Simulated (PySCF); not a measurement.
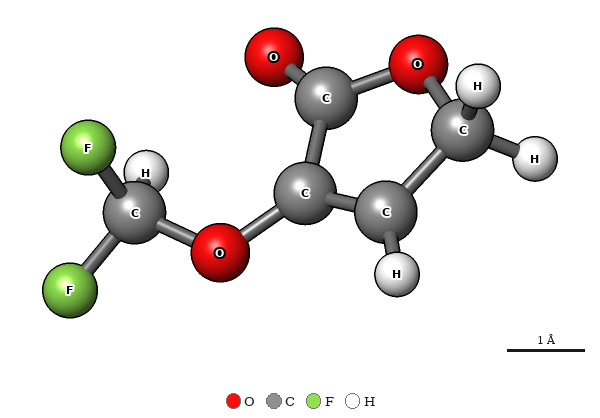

**Figure 1.** The structure as given in the input (ball-and-stick view, seen at a tilt). Bond lengths as drawn: C–C 1.34 to 1.50 Å, C–F 1.34 to 1.35 Å, C–H 1.07 to 1.10 Å and C–O 1.20 to 1.42 Å.

## NMR shielding calculation, with input and output: C$_{5}$H$_{4}$F$_{2}$O$_{3}$

C$_{5}$H$_{4}$F$_{2}$O$_{3}$, computed with GIAO PBE0/pcSseg-1 NMR shielding, non-relativistic, gas phase (PySCF 2.14.0).

Some settings of this run were made unusual or wrong on purpose. The geometry comes from this level: GFN2-xTB.

Input file
```
{"job": {"kind": "nmr", "xc": "PBE0", "basis": "pcSseg-1", "pop": true, "scf": {"guess": "1e", "max_cycle": 74}}, "charge": 0, "multiplicity": 1}
O      0.557536     1.890810     0.791857
C     -0.237619     1.050933     0.473845
O     -1.567280     1.232202     0.499960
C     -2.246485     0.055104     0.105365
C     -1.174275    -0.933741    -0.196694
C      0.009490    -0.349635     0.010964
O      1.224557    -0.944952    -0.137031
C      2.341598    -0.158215    -0.212620
F      3.392950    -0.979346    -0.112702
F      2.422792     0.424856    -1.430796
H     -2.903207    -0.263982     0.922672
H     -2.868841     0.281049    -0.767717
H     -1.369871    -1.936447    -0.520494
H      2.417977     0.630891     0.551224
```

The first line tells a small driver script what to run in PySCF; the rest is the geometry in Å.

Command:
```bash
OMP_NUM_THREADS=1 python <driver script> task.json out
```

Log
```
final grid: 134360 points
cycle   1  E = -279.3064464592  dE =  2.191e+02  |g| = 2.356e+01  |ddm| = 3.182e+02
cycle   2  E = -271.7110951359  dE =  7.595e+00  |g| = 2.651e+01  |ddm| = 3.183e+02
cycle   3  E = -440.7933954953  dE = -1.691e+02  |g| = 2.192e+01  |ddm| = 2.852e+01
cycle   4  E = -454.3360281350  dE = -1.354e+01  |g| = 1.629e+01  |ddm| = 4.374e+01
cycle   5  E = -532.0928959910  dE = -7.776e+01  |g| = 1.322e+01  |ddm| = 5.535e+01
cycle   6  E = -541.3590210142  dE = -9.266e+00  |g| = 1.220e+01  |ddm| = 4.692e+01
cycle   7  E = -605.3416047116  dE = -6.398e+01  |g| = 6.159e+00  |ddm| = 2.318e+01
cycle   8  E = -587.2216240851  dE =  1.812e+01  |g| = 8.179e+00  |ddm| = 2.086e+01
cycle   9  E = -616.7475959889  dE = -2.953e+01  |g| = 1.978e+00  |ddm| = 2.140e+01
cycle  10  E = -616.5687453178  dE =  1.789e-01  |g| = 2.242e+00  |ddm| = 2.841e+00
cycle  11  E = -617.5600618583  dE = -9.913e-01  |g| = 3.116e-01  |ddm| = 2.015e+00
cycle  12  E = -617.5728954757  dE = -1.283e-02  |g| = 1.850e-01  |ddm| = 3.965e-01
cycle  13  E = -617.5798775156  dE = -6.982e-03  |g| = 5.863e-02  |ddm| = 1.580e-01
cycle  14  E = -617.5804569292  dE = -5.794e-04  |g| = 2.258e-02  |ddm| = 5.220e-02
cycle  15  E = -617.5805417665  dE = -8.484e-05  |g| = 9.193e-03  |ddm| = 2.046e-02
cycle  16  E = -617.5805582579  dE = -1.649e-05  |g| = 2.571e-03  |ddm| = 7.865e-03
cycle  17  E = -617.5805591784  dE = -9.206e-07  |g| = 1.158e-03  |ddm| = 2.521e-03
cycle  18  E = -617.5805594684  dE = -2.900e-07  |g| = 3.939e-04  |ddm| = 1.226e-03
cycle  19  E = -617.5805595006  dE = -3.219e-08  |g| = 6.448e-05  |ddm| = 2.887e-04
cycle  20  E = -617.5805595011  dE = -5.498e-10  |g| = 4.338e-05  |ddm| = 7.417e-05
cycle  21  E = -617.5805595015  dE = -3.440e-10  |g| = 7.649e-06  |ddm| = 3.058e-05
converged SCF energy = -617.5805595015

GIAO shielding tensors (ppm)
atom      isotropic    diamagn.    paramagn.     s11        s22        s33       span
  0 O      -74.578     401.156    -475.734   -322.770   -198.663    297.700    620.470
  1 C       15.780     250.809    -235.029    -76.152     51.085     72.407    148.559
  2 O      122.244     399.414    -277.170    -84.174    218.240    232.666    316.839
  3 C      116.591     245.641    -129.050     98.027    101.963    149.784     51.757
  4 C       53.957     256.064    -202.107    -47.044     57.165    151.750    198.794
  5 C       36.280     257.244    -220.965    -60.501     69.801     99.540    160.041
  6 O      171.634     399.117    -227.482    121.542    156.960    236.401    114.859
  7 C       66.497     239.042    -172.544     49.284     67.055     83.152     33.868
  8 F      280.877     467.024    -186.146    191.643    303.554    347.436    155.793
  9 F      262.971     473.023    -210.052    176.516    264.561    347.837    171.321
 10 H       26.615      27.093      -0.479     22.951     24.854     32.039      9.088
 11 H       26.594      27.417      -0.823     23.161     24.785     31.835      8.674
 12 H       24.955      31.429      -6.475     23.078     24.002     27.784      4.706
 13 H       23.283      27.977      -4.694     18.263     23.750     27.837      9.575
```

Outcome

```tsv
quantity	value
outcome	converged
total energy	−617.580560 hartree
HOMO	−8.07 eV
LUMO	−1.67 eV
dipole moment	4.60 D
isotropic shielding, O	−74.6 to 171.6 ppm
isotropic shielding, C	15.8 to 116.6 ppm
isotropic shielding, F	263.0 to 280.9 ppm
isotropic shielding, H	23.3 to 26.6 ppm
hardware	1 CPU thread, shared host
wall time	31 s
peak memory	0.9 GiB
```

Some settings of this run were drawn to be unusual or wrong. It converged; results that depend on the unusual settings are not reference values.

Hardware used: one thread of Arm Neoverse V2. The machine was shared with other jobs.
